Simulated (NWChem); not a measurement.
# ZnAsH4SF: single-point calculation

System: ZnAsH4SF.
Method: PBE/pcseg-1, RKS (NWChem 7.3.0).

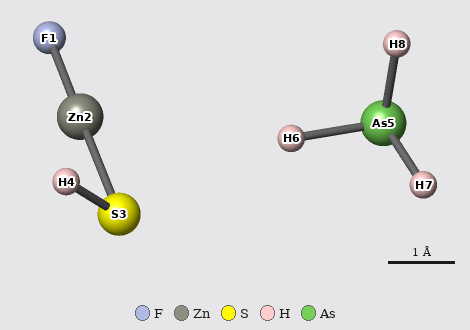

**Figure 1.** The structure as given in the input (ball-and-stick view, seen at a tilt; atoms are numbered from 1 in the order of the input). Sticks mark near contacts.

### Input file
```
start mymol
title "AsFH4SZn PBE"
memory total 2200 mb

geometry units au noautosym nocenter noautoz
   F   -0.77894511   0.52364311   4.48201463
   Zn  -0.61775147   0.30556871   1.19105658
   S   -0.47980146   0.06198302  -2.84577637
   H    1.87649804  -0.89119484  -2.82727595
   As  -3.21077697   8.04666171  -1.90920920
   H   -1.92946707   5.47276024  -1.95597992
   H   -3.05547927   8.28724274  -4.77044353
   H   -0.69897190   9.40206777  -1.55868390
end

basis spherical bse
   * library pcseg-1
end

dft
   xc xpbe96 cpbe96
   grid fine
   convergence energy 1e-08
   maxiter 100
   mulliken
   print low
end

task dft energy
```

Machine: 1 thread of Intel Xeon @ 2.90GHz (Ice Lake), 16 GiB of memory available, shared host.

Run as:
```bash
nwchem mymol.nw > mymol.out
```

### What the program printed
```
Northwest Computational Chemistry Package (NWChem) 7.3.0
             --------------------------------------------------------

           Job information
           ---------------

    nwchem branch   = 7.3.0
    use scalapack   = T
    input           = mymol.nw
    prefix          = mymol.
    data base       = ./mymol.db
    status          = startup
    nproc           =        1

           Memory information
           ------------------

    heap     =     72089600 doubles =      550.0 Mbytes
    stack    =     72089597 doubles =      550.0 Mbytes
    global   =    144179200 doubles =     1100.0 Mbytes (distinct from heap & stack)
    total    =    288358397 doubles =     2200.0 Mbytes
    verify   = yes
    hardfail = no

           Directory information
           ---------------------

  0 permanent = .
  0 scratch   = .

                                NWChem Input Module
                                -------------------

                                   AsFH4SZn PBE
                                   ------------

                             Geometry "geometry" -> ""
                             -------------------------

 Output coordinates in a.u. (scale by  1.000000000 to convert to a.u.)

  No.       Tag          Charge          X              Y              Z
 ---- ---------------- ---------- -------------- -------------- --------------
    1 F                    9.0000    -0.77894511     0.52364311     4.48201463
    2 Zn                  30.0000    -0.61775147     0.30556871     1.19105658
    3 S                   16.0000    -0.47980146     0.06198302    -2.84577637
    4 H                    1.0000     1.87649804    -0.89119484    -2.82727595
    5 As                  33.0000    -3.21077697     8.04666171    -1.90920920
    6 H                    1.0000    -1.92946707     5.47276024    -1.95597992
    7 H                    1.0000    -3.05547927     8.28724274    -4.77044353
    8 H                    1.0000    -0.69897190     9.40206777    -1.55868390

      Atomic Mass
      -----------

      F                 18.998400
      Zn                63.929100
      S                 31.972070
      H                  1.007825
      As                74.921600

 Effective nuclear repulsion energy (a.u.)     496.9276526928

            Nuclear Dipole moment (a.u.)
            ----------------------------
        X                 Y               Z
 ---------------- ---------------- ----------------
  -142.9829336600   302.6822899500   -43.5788797500

            XYZ format geometry
            -------------------
     8
 geometry
 F                    -0.41220003     0.27710002     2.37178017
 Zn                   -0.32690002     0.16170001     0.63028004
 S                    -0.25390002     0.03280000    -1.50592011
 H                     0.99300007    -0.47160003    -1.49613011
 As                   -1.69907012     4.25811031    -1.01031007
 H                    -1.02103008     2.89606021    -1.03506007
 H                    -1.61689011     4.38542031    -2.52441018
 H                    -0.36988003     4.97536036    -0.82482006

 ==============================================================================
                                internuclear distances
 ------------------------------------------------------------------------------
       center one      |      center two      | atomic units |       a.u.
 ------------------------------------------------------------------------------
    2 Zn               |   1 F                |     3.30211  |     3.30211
    3 S                |   2 Zn               |     4.04653  |     4.04653
    4 H                |   3 S                |     2.54186  |     2.54186
    6 H                |   5 As               |     2.87557  |     2.87557
    7 H                |   5 As               |     2.87553  |     2.87553
    8 H                |   5 As               |     2.87561  |     2.87561
 ------------------------------------------------------------------------------
                         number of included internuclear distances:          6
 ==============================================================================

 ==============================================================================
                                 internuclear angles
 ------------------------------------------------------------------------------
        center 1       |       center 2       |       center 3       |  degrees
 ------------------------------------------------------------------------------
    1 F                |   2 Zn               |   3 S                |   179.09
    2 Zn               |   3 S                |   4 H                |    92.69
    6 H                |   5 As               |   7 H                |    91.99
    6 H                |   5 As               |   8 H                |    91.99
    7 H                |   5 As               |   8 H                |    91.99
 ------------------------------------------------------------------------------
                            number of included internuclear angles:          5
 ==============================================================================

 Summary of "ao basis" -> "" (spherical)
 ------------------------------------------------------------------------------
       Tag                 Description            Shells   Functions and Types
 ---------------- ------------------------------  ------  ---------------------
 *                          pcseg-1                   on all atoms

  pbe96 is a nonlocal functional; adding pw91lda local functional.

                                 NWChem DFT Module
                                 -----------------

                                   AsFH4SZn PBE

                      Basis "ao basis" -> "ao basis" (spherical)
                      -----
  [basis functions not shown]

 Summary of "ao basis" -> "ao basis" (spherical)
 ------------------------------------------------------------------------------
       Tag                 Description            Shells   Functions and Types
 ---------------- ------------------------------  ------  ---------------------
 F                          pcseg-1                  6       14   3s2p1d
 Zn                         pcseg-1                 11       31   5s3p2d1f
 S                          pcseg-1                  8       18   4s3p1d
 H                          pcseg-1                  3        5   2s1p
 As                         pcseg-1                 11       27   5s4p2d

  Caching 1-el integrals
   Time after variat. SCF:      2.0

     ---------------------------------------------
      Total Density - Mulliken Population Analysis
     ---------------------------------------------

    Atom       Charge   Shell Charges
 -----------   ------   -------------------------------------------------------
    1 F    9     9.82   2.00  0.97  0.99  3.68  2.18  0.00
    2 Zn  30    28.84   2.00  2.00  2.00  0.45  0.20  6.00  5.99  0.21  8.99  1.01  0.00
    3 S   16    16.58   2.00  2.00  1.18  0.66  5.99  3.31  1.41  0.02
    4 H    1     0.76   0.59  0.15  0.02
    5 As  33    33.27   2.00  2.00  2.00  1.08  0.72  6.00  5.98  1.44  1.96 10.01  0.07
    6 H    1     0.91   0.66  0.25  0.01
    7 H    1     0.91   0.66  0.24  0.01
    8 H    1     0.91   0.66  0.24  0.01
   Time prior to 1st pass:      2.0

           Memory utilization after 1st SCF pass:
           Heap Space remaining (MW):       35.44            35443992
          Stack Space remaining (MW):       72.09            72088796

   convergence    iter        energy       DeltaE   RMS-Dens  Diis-err    time
 ---------------- ----- ----------------- --------- --------- ---------  ------
 d= 0,ls=0.0,diis     1  -4514.2877736485 -5.01D+03  2.30D-02  1.01D+00     5.9
 d= 0,ls=0.0,diis     2  -4513.4775143259  8.10D-01  1.65D-02  9.79D+00     9.7
 d= 0,ls=0.0,diis     3  -4514.3924410971 -9.15D-01  3.94D-03  1.10D-01    13.4
 d= 0,ls=0.0,diis     4  -4514.3979911078 -5.55D-03  1.74D-03  6.87D-02    17.1
 d= 0,ls=0.0,diis     5  -4514.4054377910 -7.45D-03  3.27D-04  1.55D-03    21.1
  Resetting Diis
 d= 0,ls=0.0,diis     6  -4514.4055701488 -1.32D-04  1.67D-04  2.47D-04    25.0
 d= 0,ls=0.0,diis     7  -4514.4055984636 -2.83D-05  1.31D-04  2.91D-05    29.0
 d= 0,ls=0.0,diis     8  -4514.4055867424  1.17D-05  8.18D-05  1.26D-04    33.0
 d= 0,ls=0.0,diis     9  -4514.4056026538 -1.59D-05  9.21D-06  1.48D-06    37.0
 d= 0,ls=0.0,diis    10  -4514.4056028076 -1.54D-07  2.34D-06  1.14D-07    40.9
 d= 0,ls=0.0,diis    11  -4514.4056028196 -1.20D-08  5.74D-07  8.75D-09    44.8
 d= 0,ls=0.0,diis    12  -4514.4056028202 -6.27D-10  2.29D-07  8.91D-10    48.9

         Total DFT energy =    -4514.405602820203
      One electron energy =    -7280.100233309434
           Coulomb energy =     2459.698317539286
    Exchange-Corr. energy =     -190.931339742871
 Nuclear repulsion energy =      496.927652692816

 Numeric. integr. density =       91.999997432804

     Total iterative time =     46.9s

     ---------------------------------------------
      Total Density - Mulliken Population Analysis
     ---------------------------------------------

    Atom       Charge   Shell Charges
 -----------   ------   -------------------------------------------------------
    1 F    9     9.49   2.00  0.94  1.02  3.39  2.14  0.00
    2 Zn  30    29.30   2.00  2.00  2.00  0.73  0.07  6.00  6.00  0.51  8.86  1.13  0.00
    3 S   16    16.33   2.00  1.99  1.24  0.64  5.98  3.24  1.20  0.04
    4 H    1     0.87   0.71  0.14  0.02
    5 As  33    33.19   2.00  2.00  2.00  1.21  0.63  6.00  5.97  1.56  1.73  9.98  0.12
    6 H    1     0.94   0.72  0.21  0.01
    7 H    1     0.93   0.72  0.20  0.01
    8 H    1     0.94   0.72  0.20  0.01

     -------------------------------------------
      Total Density - Lowdin Population Analysis
     -------------------------------------------

    Atom       Charge   Shell Charges
 -----------   ------   -------------------------------------------------------
    1 F    9     9.37   1.99  0.94  0.90  3.29  2.24  0.01
    2 Zn  30    29.42   2.00  1.99  1.92  0.59  0.23  5.99  5.87  0.74  8.68  1.41  0.00
    3 S   16    16.25   2.00  1.95  1.01  0.70  5.90  2.97  1.67  0.05
    4 H    1     0.96   0.63  0.26  0.06
    5 As  33    33.03   2.00  2.00  1.93  0.97  0.62  5.99  5.78  1.64  1.93  9.87  0.29
    6 H    1     1.00   0.62  0.35  0.03
    7 H    1     0.99   0.63  0.33  0.03
    8 H    1     0.99   0.63  0.34  0.03

 Task  times  cpu:       48.9s     wall:       48.9s
 Total times  cpu:       48.9s     wall:       48.9s
```

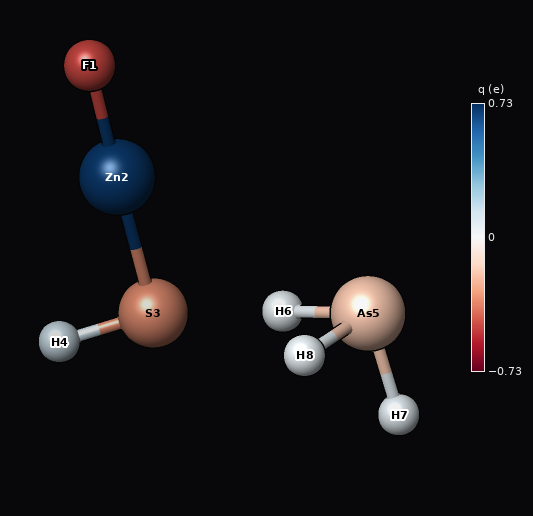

**Figure 2.** Mulliken charges, as the colour of each atom (ball-and-stick view, seen at a tilt; atoms are numbered from 1 in the order of the input). By element: F −0.49, Zn +0.70, S −0.33, H +0.06 to +0.13 and As −0.19 e.

### Summary

```csv
quantity,value
outcome,converged
total energy,−4514.405603 hartree
wall time,50 s
peak memory,0.12 GiB
```
